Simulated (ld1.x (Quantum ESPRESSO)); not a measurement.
# Ge: generating and testing a PAW potential

Do these settings give a usable potential? It is generated, then checked for transferability, scattering, ghosts and hardness.

The numbers are computed with ld1.x (Quantum ESPRESSO) 7.5 (PBE, scalar-relativistic, spin-unpolarised reference atom).

## (1) The atom and the settings

Typed settings, in words:

```
element                 : germanium (Ge, Z = 32)
type                    : PAW
frozen core             : [Ne]
valence charge          : 22
reference configuration : 3s2 3p6 3d10 4s2 4p0 (charge +2)
partial waves           : 3s (bound): rcut 0.95, rcutus 1.10 bohr; 4s (bound): rcut 0.95, rcutus 1.10 bohr; 3p (bound): rcut 0.90, rcutus 1.10 bohr; 4p (bound, empty): rcut 0.90, rcutus 1.10 bohr; 3d (bound): rcut 1.00, rcutus 1.15 bohr; 3d channel at -3 Ry: rcut 1.00, rcutus 1.15 bohr
local potential         : all-electron potential smoothed inside 0.90 bohr (lloc = -1)
core correction         : Bessel-smoothed model core inside 0.85 bohr
augmentation charge     : BG, radius 0.70 bohr
```

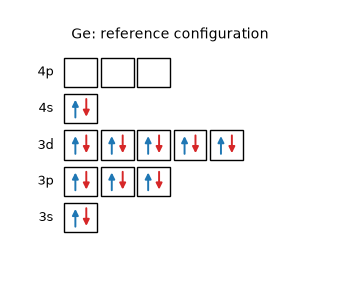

The outer shells as boxes. The arrows follow Hund's rule for the drawing; the calculation itself is spin-unpolarised.

The nodes and maxima of the atom's own shells, from an earlier all-electron run, set the scale for the radii.

All-electron outer shells of the reference configuration (PBE, scalar-relativistic, ld1.x):

```tsv
shell	level (eV)	outermost node (bohr)	outermost maximum (bohr)
2p	-1218.74	–	0.14
3s	-188.44	0.26	0.54
3p	-135.57	0.23	0.54
3d	-49.19	–	0.50
4s	-29.25	0.77	1.66
4p	-19.81	0.81	1.98
4f	-3.92	–	5.96
```

## (2) Generating the potential

Ge.in

```
 &input
   title='Ge', zed=32., rel=1, dft='PBE', iswitch=3,
   config='[Ar] 3d10 4s2 4p0',
   nld=3, rlderiv=1.25, eminld=-16.0, emaxld=5.0, deld=0.04
 /
 &inputp
   pseudotype=3, lpaw=.true., tm=.true., lloc=-1, rcloc=0.90,
   nlcc=.true., new_core_ps=.true., rcore=0.85,
   which_augfun='BG', rmatch_augfun=0.70,
   file_pseudopw='Ge.UPF', file_wfcaegen='ae.wfc', file_wfcncgen='nc.wfc', file_beta='beta', file_chi='chi', file_wfcusgen='us.wfc'
 /
6
3S  1  0   2.00   0.00  0.95  1.10  0.0
4S  2  0   2.00   0.00  0.95  1.10  0.0
3P  2  1   6.00   0.00  0.90  1.10  0.0
4P  3  1   0.00   0.00  0.90  1.10  0.0
3D  3  2  10.00   0.00  1.00  1.15  0.0
3D  3  2   0.00  -3.00  1.00  1.15  0.0
 &test
   configts(1)='3s2 3p6 3d10 4s2 4p0'
 /
```

On the command line:

```
$ ld1.x < Ge.in > Ge.out
```

Output in Ge.out (without the banner and most projector matrices):

```text
     Program LD1 v.7.5
     --------------------------- All-electron run ----------------------------

     Ge
     scalar relativistic calculation

     atomic number is 32.00
     dft =PBE   lsd =0 sic =0 latt =0  beta=0.20 tr2=1.0E-14
     Exchange-correlation= PBE
                           (   1   4   3   4   0   0   0)
     mesh =1207 r(mesh) = 100.41023 a.u. xmin = -7.00 dx = 0.01250
     1 Ry =  13.60569312 eV, c = 137.03599908

     n l     nl                  e(Ry)          e(Ha)          e(eV)
     1 0     1S 1( 2.00)      -807.1191      -403.5596    -10981.4155
     2 0     2S 1( 2.00)      -102.2947       -51.1473     -1391.7899
     2 1     2P 1( 6.00)       -89.5755       -44.7878     -1218.7370
     3 0     3S 1( 2.00)       -13.8503        -6.9251      -188.4427
     3 1     3P 1( 6.00)        -9.9644        -4.9822      -135.5722
     3 2     3D 1(10.00)        -3.6157        -1.8078       -49.1941
     4 0     4S 1( 2.00)        -2.1498        -1.0749       -29.2490
     4 1     4P 1( 0.00)        -1.4557        -0.7279       -19.8060

     final scf error:  5.5E-15 reached in  37 iterations

     Etot =   -4195.988126 Ry,   -2097.994063 Ha,  -57089.326796 eV

     Ekin =    4272.100700 Ry,    2136.050350 Ha,   58124.891112 eV
     Encl =  -10069.298069 Ry,   -5034.649034 Ha, -136999.779490 eV
     Eh   =    1759.247521 Ry,     879.623760 Ha,   23935.781897 eV
     Exc  =    -158.038278 Ry,     -79.019139 Ha,   -2150.220315 eV

     normalization and overlap integrals

     s(1S/1S) =  1.000000  <r> =   0.0470  <r2> =    0.0030  r(max) =   0.0309
     s(2S/2S) =  1.000000  <r> =   0.2100  <r2> =    0.0520  r(max) =   0.1754
     s(2P/2P) =  1.000000  <r> =   0.1837  <r2> =    0.0414  r(max) =   0.1418
     s(3S/3S) =  1.000000  <r> =   0.6242  <r2> =    0.4494  r(max) =   0.5402
     s(3P/3P) =  1.000000  <r> =   0.6469  <r2> =    0.4926  r(max) =   0.5402
     s(3D/3D) =  1.000000  <r> =   0.7316  <r2> =    0.6832  r(max) =   0.5012
     s(4S/4S) =  1.000000  <r> =   1.9415  <r2> =    4.2902  r(max) =   1.6641
     s(4P/4P) =  1.000000  <r> =   2.3327  <r2> =    6.2352  r(max) =   1.9823

     ------------------------ End of All-electron run ------------------------

     --------------------- Generating PAW atomic setup --------------------

      Generating local potential from pseudized AE potential:
      Matching radius rcloc =   0.9000

      Local pseudo, rcloc= 0.891 Estimated cut-off energy=    30.34 Ry

      Computing core charge for nlcc:

       r > 0.86 : true rho core
      Core charge pseudized with two Bessel functions
      Integrated core pseudo-charge :   0.02
      Wfc-us  3S rcutus= 1.088  Estimated cut-off energy=    46.40 Ry
      Wfc-us  4S rcutus= 1.088  Estimated cut-off energy=    95.71 Ry
      Wfc-us  3P rcutus= 1.088  Estimated cut-off energy=    71.56 Ry
      Wfc-us  4P rcutus= 1.088  Estimated cut-off energy=   135.00 Ry
      Wfc-us  3D rcutus= 1.144  Estimated cut-off energy=    89.88 Ry
      Wfc-us  3D rcutus= 1.144  Estimated cut-off energy=    96.65 Ry

     Required augmentation: BG   radius:    0.700000
     Message from routine us2paw:
     WARNING: using Bloechl style augmentation functions is not a good idea, as analytical overlap are not implemented in pwscf: use BESSEL or GAUSS instead.
     Message from routine us2paw:
     WARNING: using Bloechl style augmentation functions is not a good idea, as analytical overlap are not implemented in pwscf: use BESSEL or GAUSS instead.
     Message from routine us2paw:
     WARNING: using Bloechl style augmentation functions is not a good idea, as analytical overlap are not implemented in pwscf: use BESSEL or GAUSS instead.
     Message from routine us2paw:
     WARNING: using Bloechl style augmentation functions is not a good idea, as analytical overlap are not implemented in pwscf: use BESSEL or GAUSS instead.
     [... 1 repeated line left out ...]
     WARNING: using Bloechl style augmentation functions is not a good idea, as analytical overlap are not implemented in pwscf: use BESSEL or GAUSS instead.
     [... 1 repeated line left out ...]
     WARNING: using Bloechl style augmentation functions is not a good idea, as analytical overlap are not implemented in pwscf: use BESSEL or GAUSS instead.
     [... 1 repeated line left out ...]
     WARNING: using Bloechl style augmentation functions is not a good idea, as analytical overlap are not implemented in pwscf: use BESSEL or GAUSS instead.
     [... 1 repeated line left out ...]
     WARNING: using Bloechl style augmentation functions is not a good idea, as analytical overlap are not implemented in pwscf: use BESSEL or GAUSS instead.
     [... 1 repeated line left out ...]
     WARNING: using Bloechl style augmentation functions is not a good idea, as analytical overlap are not implemented in pwscf: use BESSEL or GAUSS instead.
     [... 1 repeated line left out ...]
     WARNING: using Bloechl style augmentation functions is not a good idea, as analytical overlap are not implemented in pwscf: use BESSEL or GAUSS instead.
     [... 1 repeated line left out ...]
     WARNING: using Bloechl style augmentation functions is not a good idea, as analytical overlap are not implemented in pwscf: use BESSEL or GAUSS instead.
     [... 1 repeated line left out ...]
     WARNING: using Bloechl style augmentation functions is not a good idea, as analytical overlap are not implemented in pwscf: use BESSEL or GAUSS instead.
     [... 1 repeated line left out ...]
     WARNING: using Bloechl style augmentation functions is not a good idea, as analytical overlap are not implemented in pwscf: use BESSEL or GAUSS instead.
     [... 1 repeated line left out ...]
     WARNING: using Bloechl style augmentation functions is not a good idea, as analytical overlap are not implemented in pwscf: use BESSEL or GAUSS instead.
     [... 1 repeated line left out ...]
     WARNING: using Bloechl style augmentation functions is not a good idea, as analytical overlap are not implemented in pwscf: use BESSEL or GAUSS instead.
     [... 1 repeated line left out ...]
     WARNING: using Bloechl style augmentation functions is not a good idea, as analytical overlap are not implemented in pwscf: use BESSEL or GAUSS instead.
     [... 1 repeated line left out ...]
     WARNING: using Bloechl style augmentation functions is not a good idea, as analytical overlap are not implemented in pwscf: use BESSEL or GAUSS instead.
     [... 1 repeated line left out ...]
     WARNING: using Bloechl style augmentation functions is not a good idea, as analytical overlap are not implemented in pwscf: use BESSEL or GAUSS instead.
     [... 1 repeated line left out ...]
     WARNING: using Bloechl style augmentation functions is not a good idea, as analytical overlap are not implemented in pwscf: use BESSEL or GAUSS instead.
     [... 1 repeated line left out ...]
     WARNING: using Bloechl style augmentation functions is not a good idea, as analytical overlap are not implemented in pwscf: use BESSEL or GAUSS instead.
     [... 1 repeated line left out ...]
     WARNING: using Bloechl style augmentation functions is not a good idea, as analytical overlap are not implemented in pwscf: use BESSEL or GAUSS instead.
     [... 1 repeated line left out ...]
     WARNING: using Bloechl style augmentation functions is not a good idea, as analytical overlap are not implemented in pwscf: use BESSEL or GAUSS instead.
     [... 1 repeated line left out ...]
     WARNING: using Bloechl style augmentation functions is not a good idea, as analytical overlap are not implemented in pwscf: use BESSEL or GAUSS instead.
     [... 1 repeated line left out ...]
     WARNING: using Bloechl style augmentation functions is not a good idea, as analytical overlap are not implemented in pwscf: use BESSEL or GAUSS instead.
     [... 1 repeated line left out ...]
     WARNING: using Bloechl style augmentation functions is not a good idea, as analytical overlap are not implemented in pwscf: use BESSEL or GAUSS instead.
     [... 1 repeated line left out ...]
     WARNING: using Bloechl style augmentation functions is not a good idea, as analytical overlap are not implemented in pwscf: use BESSEL or GAUSS instead.
     [... 1 repeated line left out ...]
     WARNING: using Bloechl style augmentation functions is not a good idea, as analytical overlap are not implemented in pwscf: use BESSEL or GAUSS instead.
     Gaussians generated with zeta:    64.572704

     Estimated PAW energy = -690.180087 Ryd

     The PAW screened D coefficients
    10.28553     9.05156     0.00000     0.00000     0.00000     0.00000
     9.05156     4.98248     0.00000     0.00000     0.00000     0.00000
     0.00000     0.00000    -3.87431     1.12283     0.00000     0.00000
     0.00000     0.00000     1.12283     0.03297     0.00000     0.00000
     0.00000     0.00000     0.00000     0.00000    -3.79538    -2.04117
     0.00000     0.00000     0.00000     0.00000    -2.04117    -1.09413

     The PAW descreened D coefficients (US)
    -0.29830   -12.80179     0.00000     0.00000     0.00000     0.00000
   -12.80179   -11.32079     0.00000     0.00000     0.00000     0.00000
     0.00000     0.00000    23.46996    -7.12416     0.00000     0.00000
     0.00000     0.00000    -7.12416   -10.14297     0.00000     0.00000
     0.00000     0.00000     0.00000     0.00000    40.24085    22.81222
     0.00000     0.00000     0.00000     0.00000    22.81222    12.93315

     ------------------- End of pseudopotential generation -------------------

     [... the all-electron block is printed once more ...]


     Computing logarithmic derivative in   1.25613
     Computing logarithmic derivative in   1.25613
     Computing the partial wave expansion
     R is outside the sphere for l=    0 j= 0.00
     R is outside the sphere for l=    0 j= 0.00
     R is outside the sphere for l=    1 j= 0.00
     R is outside the sphere for l=    1 j= 0.00
     R is outside the sphere for l=    2 j= 0.00
     R is outside the sphere for l=    2 j= 0.00

     ---------------------- Testing the pseudopotential ----------------------

     Ge
     scalar relativistic calculation

     atomic number is 32.00   valence charge is 22.00
     dft = SLA  PW   PBX  PBC   lsd =0 sic =0 latt =0  beta=0.20 tr2=1.0E-14
     mesh =1207 r(mesh) = 100.41023 xmin = -7.00 dx = 0.01250

     n l     nl             e AE (Ry)        e PS (Ry)    De AE-PS (Ry)
     1 0     3S   1( 2.00)      -13.85029      -13.85004       -0.00025
     2 1     3P   1( 6.00)       -9.96437       -9.96414       -0.00023
     3 2     3D   1(10.00)       -3.61570       -3.61552       -0.00018
     2 0     4S   1( 2.00)       -2.14976       -2.14973       -0.00004
     3 1     4P   1( 0.00)       -1.45571       -1.45566       -0.00005

     eps = 2.7E-15  iter = 18

     Etot =   -4195.988126 Ry,   -2097.994063 Ha,  -57089.326796 eV
     Etotps =  -690.180110 Ry,    -345.090055 Ha,   -9390.378774 eV

     Ekin =     645.575461 Ry,     322.787731 Ha,    8783.501611 eV
     Encl =   -1651.543903 Ry,    -825.771951 Ha,  -22470.399519 eV
     Ehrt =     473.828169 Ry,     236.914085 Ha,    6446.760663 eV
     Ecxc =    -158.039837 Ry,     -79.019919 Ha,   -2150.241529 eV
     (Ecc =      -0.012420 Ry,      -0.006210 Ha,      -0.168986 eV)

     ---------------------- End of pseudopotential test ----------------------
```

It took 3.6 s on 1 thread, shared host. (Generation and the later configuration tests together.)

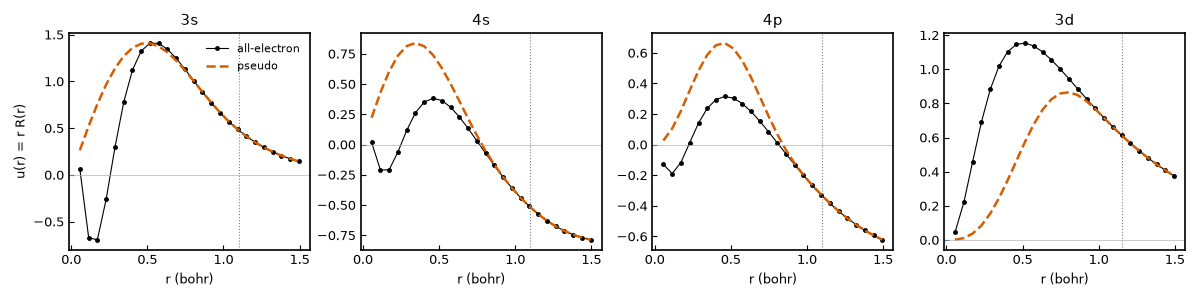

Bound waves of the atom and their pseudo partners (3s, 4s, 4p, 3d), with the matching radii dotted. The curves join 26 sampled radii, too few to resolve the innermost nodes.

[end of part 1 of 2]
